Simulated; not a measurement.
A series of calculations on WH$_{3}$OCl$_{3}$

**1. Relaxation**

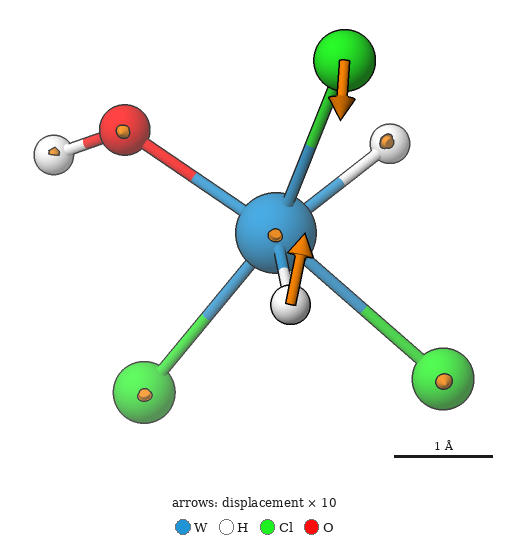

A relaxation of WH$_{3}$OCl$_{3}$. The starting structure is drawn; orange arrows show the displacements, magnified 10 times. The two geometries are superimposed by the best rigid fit.

The picture is a ball-and-stick view, seen at a tilt.

The run was meant to prepare an end point of a later path (reaction) calculation, from a guessed geometry; whether the relaxed structure still is that end point isn't judged here.

These are results of an electronic-structure code, RKS PBE/def2-SVP, not measurements.

Input file:
```yaml
crystal:
  periodic: [false, false, false]
  atoms:
    - { symbol: W, position_ang: [0.046555, 0.034883, 0.115677] }
    - { symbol: H, position_ang: [0.299639, -0.414314, 1.751022] }
    - { symbol: Cl, position_ang: [2.358043, 0.454504, 0.499437] }
    - { symbol: O, position_ang: [-0.077714, 1.889927, -0.243618] }
    - { symbol: H, position_ang: [-0.904855, 2.336761, -0.515111] }
    - { symbol: Cl, position_ang: [-2.310139, 0.247238, 0.148867] }
    - { symbol: Cl, position_ang: [-0.412354, -2.226818, -0.020566] }
    - { symbol: H, position_ang: [0.917825, -0.495082, -1.224409] }
basis:
  gaussian: { orbitals: def2-SVP }
hamiltonian:
  xc: pbe
relax:
  f_tol: 0.03
  max_steps: 50
```

Command:
```bash
dft run input.yaml --threads 4 --pin off --max-ram 5120MiB --backend cpu --events-out ev --progress --plain --runs-dir out
```

> What happened in the run?

The energy falls by 2.35 kJ/mol in 2 accepted moves (3 points after the start). Largest force component: 0.48 eV/Å at the start, 0.027 eV/Å at the end. The line search rejected the trial step at point 1 of the run, counted from 0. The largest move after the best rigid fit is that of H2, 0.076 Å. By element the largest moves are H 0.076 Å, Cl 0.064 Å, W 0.013 Å, O 0.013 Å. Near-neighbour distances that change, for instance: W1–H2 1.715 → 1.686 Å, W1–Cl3 2.380 → 2.355 Å. Bond angles that change, for instance: H2–W1–Cl3 75.5° → 71.5°, H2–W1–Cl6 99.0° → 101.5°. Cost: 6.6 s on 4 threads of Arm Neoverse V2, on a shared host, peak memory 0.18 GiB.

**2. Relaxation**

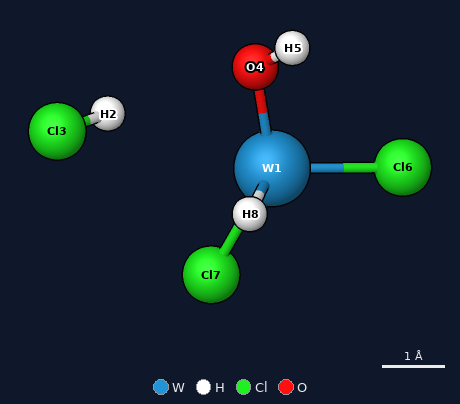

Starting structure of WH$_{3}$OCl$_{3}$. A ball-and-stick model, seen at a tilt.

The run was meant to prepare an end point of a later path (reaction) calculation, from a guessed geometry; whether the relaxed structure still is that end point isn't judged here.

The calculation used an electronic-structure code, RKS PBE/def2-SVP.

The input:
```yaml
crystal:
  periodic: [false, false, false]
  atoms:
    - { symbol: W, position_ang: [-0.681438, -0.046503, -0.211818] }
    - { symbol: H, position_ang: [1.409784, -0.003583, 1.821162] }
    - { symbol: Cl, position_ang: [2.606649, 0.082542, 1.218491] }
    - { symbol: O, position_ang: [-0.200531, 1.721875, 0.095275] }
    - { symbol: H, position_ang: [-0.464551, 2.41928, -0.549791] }
    - { symbol: Cl, position_ang: [-2.945181, -0.050816, -0.456771] }
    - { symbol: Cl, position_ang: [-0.126123, -2.216511, 0.163896] }
    - { symbol: H, position_ang: [0.318391, -0.079183, -1.569144] }
basis:
  gaussian: { orbitals: def2-SVP }
hamiltonian:
  xc: pbe
relax:
  f_tol: 0.03
  max_steps: 50
```

Run as
```bash
dft run input.yaml --threads 4 --pin off --max-ram 5120MiB --backend cpu --events-out ev --progress --plain --runs-dir out
```

> What does the optimiser find from here?

After 15 accepted moves (17 points after the start) the energy has fallen by 32.9 kcal/mol. Largest force component: 0.77 eV/Å at the start, 0.02 eV/Å at the end. The line search rejected the trial steps at points 5, 14 of the run, counted from 0. H2 moves most after the best rigid fit: 1.06 Å. By element the largest moves are H 1.06 Å, Cl 0.91 Å, W 0.79 Å, O 0.28 Å. Near-neighbour distances that change, for instance: W1–H2 2.917 → 1.684 Å, W1–Cl3 3.588 → 2.356 Å, H2–Cl3 1.343 → 2.427 Å, W1–Cl6 2.277 → 2.369 Å. New bonds form, among them: W1–Cl3 (3.59 → 2.36 Å), W1–H2 (2.92 → 1.68 Å). Bonds break, among them: H2–Cl3 (1.34 → 2.43 Å). Among the angles between lasting bonds that change: O4–W1–Cl6 106.1° → 80.4°, Cl6–W1–Cl7 105.0° → 83.9°, O4–W1–Cl7 145.0° → 164.2°.

The structure at the end:

```xyz
8

W     0.0417    0.0308    0.0884
H     0.4194   -0.3636    1.6814
Cl    2.3390    0.4283    0.4260
O    -0.1081    1.9139   -0.0829
H    -0.9616    2.3609   -0.2594
Cl   -2.3025    0.2152   -0.2022
Cl   -0.3884   -2.2394    0.1257
H     0.8775   -0.5190   -1.2658
```

The end point in the same view:

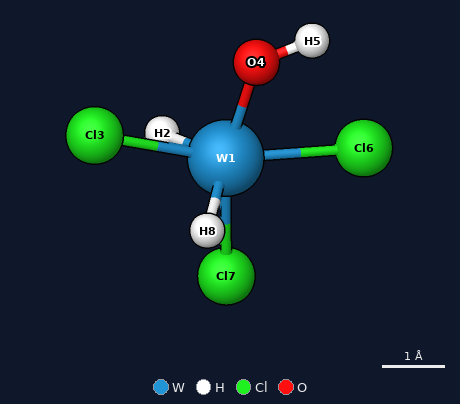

Limits of the set-up: the start holds two separate molecules, 2.9 Å apart at their closest, whose relative position is a soft coordinate and is computed without a dispersion correction.

**3. Path**

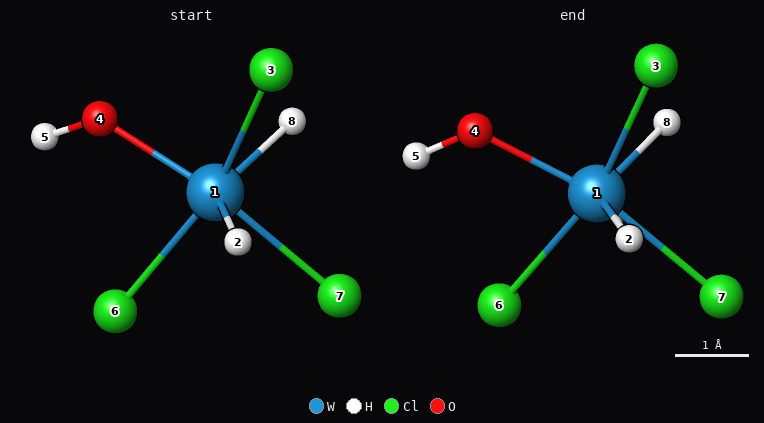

The two relaxed end points of a path for WH₃OCl₃. The picture is a ball-and-stick view, seen at a tilt.

Method: RKS PBE/def2-SVP.

Set-up: 7 movable images; climbing image; force threshold 0.05 eV/Å; iteration limit 60.

Start:
```xyz
8

W     0.0349    0.0321    0.1095
H     0.3581   -0.3875    1.7099
Cl    2.3165    0.4252    0.5389
O    -0.0778    1.8919   -0.2306
H    -0.8983    2.3404   -0.5201
Cl   -2.3203    0.2409    0.1430
Cl   -0.4085   -2.2318   -0.0044
H     0.9125   -0.4841   -1.2349
```

End:
```xyz
8

W     0.0396    0.0309    0.0929
H     0.4176   -0.3307    1.6936
Cl    2.3421    0.4107    0.4150
O    -0.0900    1.9111   -0.1217
H    -0.9391    2.3632   -0.3063
Cl   -2.3032    0.2343   -0.1957
Cl   -0.4153   -2.2330    0.1839
H     0.8654   -0.5594   -1.2504
```

**What barrier does the band find between them, and by what path?**

Forward barrier 5.09 kJ/mol, backward barrier 5.41 kJ/mol, with image 4 at the top; the reaction energy is −0.32 kJ/mol. No bond forms or breaks between the ends. Bond angles that change up to the highest image, for instance: W1–O4–H5 123.6° → 137.0°, H2–W1–Cl6 101.5° → 89.1°. The band converged in 34 iterations, with a climbing image at the top. At the top, the vibrational analysis gives one imaginary mode (138i cm⁻¹), as a transition state must have.

Energies of the converged images:

```tsv
image	path (Å)	E (kJ/mol)
0	0.00	0.00
1	0.32	0.43
2	0.63	1.69
3	0.95	3.74
4	1.27	5.09
5	1.71	2.86
6	2.15	0.62
7	2.59	-0.08
8	3.03	-0.32
```

The geometry at the top of the path:

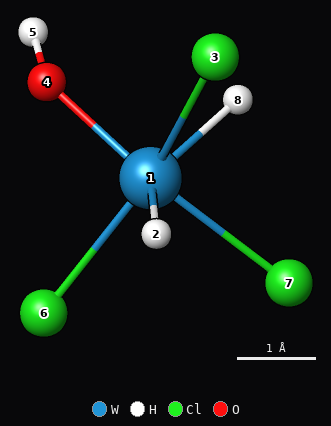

The run took 4.8 min on 4 threads of Arm Neoverse V2, with other jobs on the host, peak memory 0.25 GiB.
